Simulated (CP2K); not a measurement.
**C2H3Al (ethynylalumane) at PBE/TZV2P-MOLOPT-PBE-GTH (core potential)**

What is the vertical singlet–triplet gap of C2H3Al (ethynylalumane) at PBE/TZV2P-MOLOPT-PBE-GTH (core potential)? 

The calculation is run with CP2K 2026.2.

1 further run of the same task is left out (set aside as unsound or not needed).

## 1. The molecule

The species is C2H3Al (6 atoms), meant as a singlet with charge 0. As SMILES, `C#[C][AlH2]`. The shape is that of a PBE0-D4/def2-TZVP optimisation.

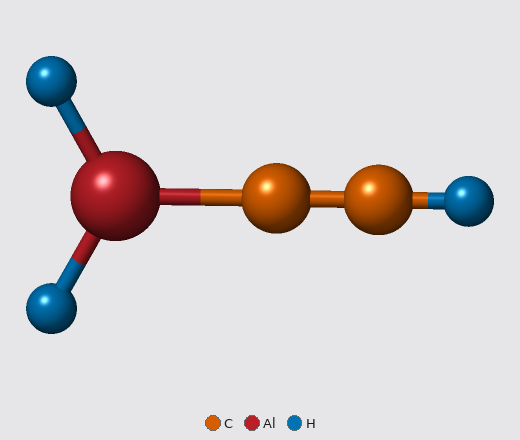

Viewed from a chosen angle; carbon orange, aluminium red, hydrogen blue.

## 2. The energy at PBE/TZV2P-MOLOPT-PBE-GTH (core potential)

File mol.inp:

```
&GLOBAL
   PROJECT_NAME mol
   RUN_TYPE ENERGY
   PRINT_LEVEL MEDIUM
&END

&FORCE_EVAL
   METHOD Quickstep
   &DFT
      BASIS_SET_FILE_NAME BASIS_MOLOPT_UZH
      POTENTIAL_FILE_NAME POTENTIAL_UZH
      &QS
         METHOD GPW
         EPS_DEFAULT 1.0E-10
      &END
      &MGRID
         CUTOFF 400
         REL_CUTOFF 50
         NGRIDS 4
      &END
      &POISSON
         PERIODIC NONE
         POISSON_SOLVER MULTIPOLE
      &END
      &SCF
         SCF_GUESS ATOMIC
         EPS_SCF 1.0E-06
         MAX_SCF 80
         ADDED_MOS 3
         &DIAGONALIZATION
            ALGORITHM STANDARD
         &END
         &MIXING
            METHOD BROYDEN_MIXING
            ALPHA 0.3
            NBUFFER 8
         &END
      &END
      &XC
         &XC_FUNCTIONAL PBE
         &END
      &END
      &PRINT
         &MOMENTS
            PERIODIC F
            REFERENCE COM
            MAX_MOMENT 1
         &END
         &MO ON
            ENERGIES T
            OCCUPATION_NUMBERS T
            NDIGITS 6
            &EACH
               QS_SCF 0
            &END
            ADD_LAST NUMERIC
         &END
         &HIRSHFELD OFF
         &END
      &END
   &END
   &SUBSYS
      &CELL
         ABC 9.6 11.4 9.6
         PERIODIC NONE
      &END
      &COORD
         C     -0.792800    -1.637600    -0.298100
         C     -0.266100    -0.564200    -0.106200
         Al     0.564800     1.124200     0.195000
         H     -1.257000    -2.583100    -0.467400
         H      1.356700     1.804700    -0.990500
         H      0.436600     1.792000     1.621000
      &END
      &TOPOLOGY
         &CENTER_COORDINATES
         &END
      &END
      &KIND C
         BASIS_SET TZV2P-MOLOPT-PBE-GTH-q4
         POTENTIAL GTH-PBE-q4
      &END
      &KIND Al
         BASIS_SET TZV2P-MOLOPT-PBE-GTH-q3
         POTENTIAL GTH-PBE-q3
      &END
      &KIND H
         BASIS_SET TZV2P-MOLOPT-PBE-GTH-q1
         POTENTIAL GTH-PBE-q1
      &END
   &END
&END
```

The run is started by

```console
$ OMP_NUM_THREADS=1 cp2k.psmp mol.inp > mol.out
```

Log:

```text
CP2K| version string:                                       CP2K version 2026.2
[...]
 GLOBAL| Method name                                                        CP2K
[...]
 GLOBAL| Run type                                                         ENERGY
[...]
 DFT| Spin restricted Kohn-Sham (RKS) calculation                            RKS
 DFT| Multiplicity                                                             1
[...]
 DFT| Charge                                                                   0
[...]
 FUNCTIONAL| PBE:
 QS| Method:                                                                 GPW
[...]
 QS| Density cutoff [a.u.]:                                                200.0
[...]
 QS| Relative density cutoff [a.u.]:                                        25.0
[...]
                             - Atoms:                                          6
[...]
                             - Spherical basis functions:                    129
[...]
 Number of electrons:                                                         14
[...]
     1 NoMix/Diag. 0.30E+00    1.9     1.53209618       -14.5705565518 -1.46E+01
[...]
    23 Broy./Diag. 0.30E+00    2.9     0.00000019       -15.0965933779  6.14E-07
  *** SCF run converged in    23 steps ***
[...]
  Overlap energy of the core charge distribution:               0.00001288502491
  Self energy of the core charge distribution:                -36.52411686302064
  Core Hamiltonian energy:                                     10.74874318841895
  Hartree energy:                                              15.85363946453429
  Exchange-correlation energy:                                 -5.17487205281096
  Total energy:                                               -15.09659337785345
[...]
                     Mulliken Population Analysis
 #  Atom  Element  Kind  Atomic population                           Net charge
       1     C        1          4.167699                             -0.167699
       2     C        1          4.104885                             -0.104885
       3     Al       2          2.534076                              0.465924
       4     H        3          0.954053                              0.045947
       5     H        3          1.119795                             -0.119795
       6     H        3          1.119492                             -0.119492
 # Total charge                             14.000000                 -0.000000
[...]
  Dipole moment [Debye]
    X= -0.2561259E+00 Y= -0.5460635E+00 Z= -0.9667644E-01  Total=      0.6108454
 ENERGY| Total FORCE_EVAL ( QS ) energy [hartree]            -15.096593377853454
[...]
```

It took 66 s on 1 thread of Intel Xeon at 2.70GHz, shared host; peak memory 1.5 GiB.

## 3. The triplet at the same level

File mol.inp:

```
&GLOBAL
  PROJECT mol
  RUN_TYPE ENERGY
  PRINT_LEVEL MEDIUM
&END

&FORCE_EVAL
  METHOD QS
  &DFT
    BASIS_SET_FILE_NAME BASIS_MOLOPT_UZH
    POTENTIAL_FILE_NAME POTENTIAL_UZH
    CHARGE 0
    MULTIPLICITY 3
    LSD T
    &QS
      METHOD GPW
      EPS_DEFAULT 1.0E-10
    &END
    &MGRID
      CUTOFF 400
      REL_CUTOFF 50
      NGRIDS 4
    &END
    &POISSON
      PERIODIC NONE
      POISSON_SOLVER MULTIPOLE
    &END
    &SCF
      SCF_GUESS ATOMIC
      EPS_SCF 1.0E-05
      MAX_SCF 40
      &OT ON
        MINIMIZER DIIS
        PRECONDITIONER FULL_ALL
      &END
      &OUTER_SCF
        EPS_SCF 1.0E-05
        MAX_SCF 2
      &END
    &END
    &XC
      &XC_FUNCTIONAL PBE
      &END
    &END
    &PRINT
      &MOMENTS
        PERIODIC F
        REFERENCE COM
        MAX_MOMENT 1
      &END
      &MO_CUBES
        NLUMO 2
        NHOMO -1
        WRITE_CUBE F
      &END
      &HIRSHFELD OFF
      &END
    &END
  &END
  &SUBSYS
    &CELL
      ABC [angstrom] 9.6 11.4 9.6
      PERIODIC NONE
    &END
    &COORD
      C      3.957350     4.451600     4.186650
      C      4.484050     5.525000     4.378550
      Al     5.314950     7.213400     4.679750
      H      3.493150     3.506100     4.017350
      H      6.106850     7.893900     3.494250
      H      5.186750     7.881200     6.105750
    &END
    &KIND C
      BASIS_SET TZV2P-MOLOPT-PBE-GTH-q4
      POTENTIAL GTH-PBE-q4
    &END
    &KIND Al
      BASIS_SET TZV2P-MOLOPT-PBE-GTH-q3
      POTENTIAL GTH-PBE-q3
    &END
    &KIND H
      BASIS_SET TZV2P-MOLOPT-PBE-GTH-q1
      POTENTIAL GTH-PBE-q1
    &END
  &END
&END
```

The run is started by

```console
$ OMP_NUM_THREADS=1 cp2k.psmp -i mol.inp -o mol.out
```

Log (excerpt; [...] marks lines left out):

```text
CP2K| version string:                                       CP2K version 2026.2
[...]
 GLOBAL| Method name                                                        CP2K
[...]
 GLOBAL| Run type                                                         ENERGY
[...]
 DFT| Spin unrestricted (spin-polarized) Kohn-Sham calculation               UKS
 DFT| Multiplicity                                                             3
[...]
 DFT| Charge                                                                   0
[...]
 FUNCTIONAL| PBE:
 QS| Method:                                                                 GPW
[...]
 QS| Density cutoff [a.u.]:                                                200.0
[...]
 QS| Relative density cutoff [a.u.]:                                        25.0
[...]
                             - Atoms:                                          6
[...]
                             - Spherical basis functions:                    129
[...]
 Number of electrons:                                                          8
[...]
     1 OT DIIS     0.15E+00    3.6     0.08366052       -13.3584292684 -1.34E+01
[...]
    13 OT DIIS     0.15E+00    4.2     0.00000718       -14.9484081345 -1.55E-07
  *** SCF run converged in    13 steps ***
[...]
  Overlap energy of the core charge distribution:               0.00001288502491
  Self energy of the core charge distribution:                -36.52411686302064
  Core Hamiltonian energy:                                     10.75160482073897
  Hartree energy:                                              15.93230605786271
  Exchange-correlation energy:                                 -5.10821503509768
  Total energy:                                               -14.94840813449174
[...]
                     Mulliken Population Analysis
 #  Atom  Element  Kind  Atomic population (alpha,beta) Net charge  Spin moment
       1     C        1         2.321438     1.761437    -0.082875     0.560001
       2     C        1         2.084985     1.943531    -0.028516     0.141454
       3     Al       2         1.896981     0.979165     0.123853     0.917816
       4     H        3         0.458677     0.488171     0.053152    -0.029494
[...]
  Dipole moment [Debye]
    X= -0.7805795E+00 Y= -0.1608983E+01 Z= -0.2844363E+00  Total=      1.8108102
[...]
 HOMO - LUMO gap [eV] :    0.478760
 ENERGY| Total FORCE_EVAL ( QS ) energy [hartree]            -14.948408134491739
[...]
```

Run time: 4 min. Hardware: 1 thread of Intel Xeon at 2.70GHz, shared host; peak memory 1.1 GiB.

## 4. Results

At PBE/TZV2P-MOLOPT-PBE-GTH (core potential):

| quantity | value |
| --- | --- |
| singlet: total energy | -15.09659 Eh |
| singlet: dipole moment | 0.61 D |
| singlet: HOMO energy | -6.84 eV |
| singlet: LUMO energy | -2.61 eV |
| singlet: HOMO–LUMO gap | 4.24 eV |
| triplet: total energy | -14.94841 Eh |
| triplet: dipole moment | 1.81 D |
| triplet: HOMO energy (highest over α and β) | -3.21 eV |
| triplet: ⟨S²⟩ | 2.007 |
| vertical energy of the triplet above the singlet | 4.032 eV |

In words: At this shape the triplet lies 4.03 eV (93 kcal/mol) above the singlet.
